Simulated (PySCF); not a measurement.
# Run report: CH₂BF₄Ga, core-level calculation

The run: core-level calculation of CH₂BF₄Ga, SMILES FB(F)[CH2][Ga]([F])[F]. Method and program: delta-SCF UKS SCAN, def2-TZVP on the ionised atom, pcseg-1 elsewhere, spin-free X2C (PySCF 2.14.0).

Figures and captions count atoms from 1; the log counts them from 0 in places.

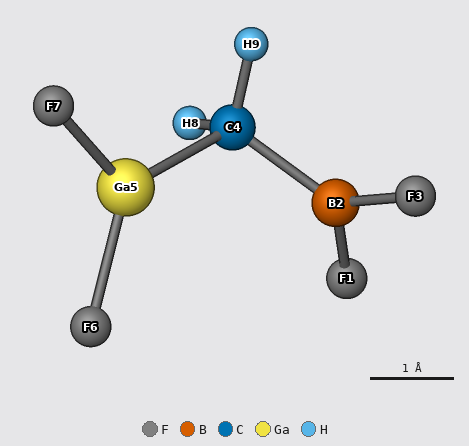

The input geometry (ball-and-stick view, seen at a tilt; atoms are numbered from 1 in the order of the input). Sticks mark near contacts. Bond lengths as drawn: B–C 1.55 Å, B–F 1.32 Å, C–Ga 1.94 Å, C–H 1.10 Å and F–Ga 1.74 Å.

## Input file
```
{"job": {"kind": "xps", "basis": "def2-TZVP"}, "charge": 0, "multiplicity": 1}
F     -2.054953     0.505471    -1.087126
B     -1.441416    -0.092185    -0.084857
F     -2.079672    -0.119214     1.073221
C     -0.024892    -0.703040    -0.245186
Ga     1.323565     0.558105     0.359997
F      1.302740     2.261566    -0.011423
F      2.695559     0.086275     1.326357
H      0.212213    -0.908575    -1.300505
H      0.124915    -1.606168     0.363555
```

The first line tells a small driver script what to run in PySCF; the rest is the geometry in Å.

Run on 1 CPU thread, shared host.

Launch command:
```bash
OMP_NUM_THREADS=1 python <driver script> task.json out
```

## Log
```
ground state, core basis on atom 0 (F), 138 functions
  cycle   1  E = -2403.46972050  |g| = 1.07e+00
  cycle   2  E = -2402.78851024  |g| = 2.29e+00
  cycle   3  E = -2403.64897853  |g| = 3.22e-01
  cycle   4  E = -2403.67167655  |g| = 6.30e-02
  cycle   5  E = -2403.67244857  |g| = 1.40e-02
  cycle   6  E = -2403.67247220  |g| = 8.19e-03
  cycle   7  E = -2403.67248069  |g| = 1.30e-03
  cycle   8  E = -2403.67248307  |g| = 5.81e-04
  cycle   9  E = -2403.67248248  |g| = 2.13e-04
  E(ground) = -2403.91449475 Eh
hole in F 1s of atom 0
  cycle   1  E = -2377.28685405  |g| = 2.46e+00
[... 52 cycles left out ...]
  cycle   1  E = -2377.33986982  |g| = 2.46e+00
  cycle   2  E = -2377.32194448  |g| = 1.86e+00
  cycle   3  E = -2378.13672820  |g| = 4.64e-01
  cycle   4  E = -2378.13242284  |g| = 4.81e-01
  cycle   5  E = -2378.21448966  |g| = 1.04e-01
  cycle   6  E = -2378.21886116  |g| = 3.68e-02
  cycle   7  E = -2378.21956552  |g| = 8.95e-03
  cycle   8  E = -2378.21958896  |g| = 3.05e-03
  cycle   9  E = -2378.21958948  |g| = 5.76e-04
  cycle  10  E = -2378.21959425  |g| = 1.87e-04
  E(ion) = -2378.47010384 Eh   <S^2> = 0.7564   hole on atom = 1.000   binding energy = 692.324 eV
```

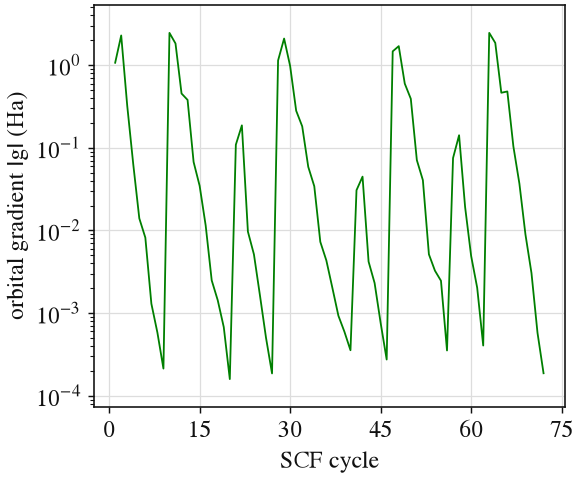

Convergence of the self-consistent field: orbital gradient |g| against the SCF cycle. All cycles printed in the log are drawn one after another.

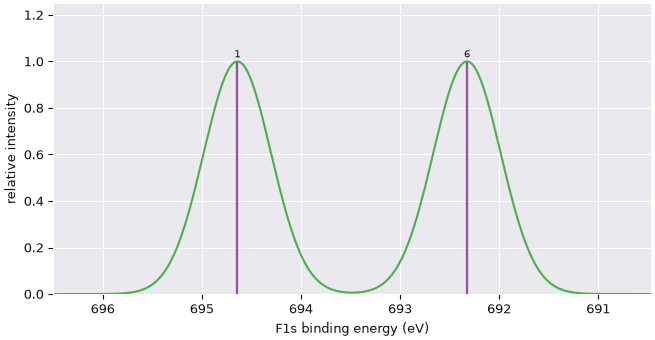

F1s binding energies by ΔSCF of the atoms computed, labelled by atom number, with a Gaussian envelope of 0.8 eV full width. They run from 692.32 eV (atom 6) to 694.64 eV (atom 1).

## Key numbers

```csv
quantity,value
outcome,converged
wall time,20 s
peak memory,0.58 GiB
```

Hardware: one thread of Arm Neoverse V2. The machine was shared with other jobs.
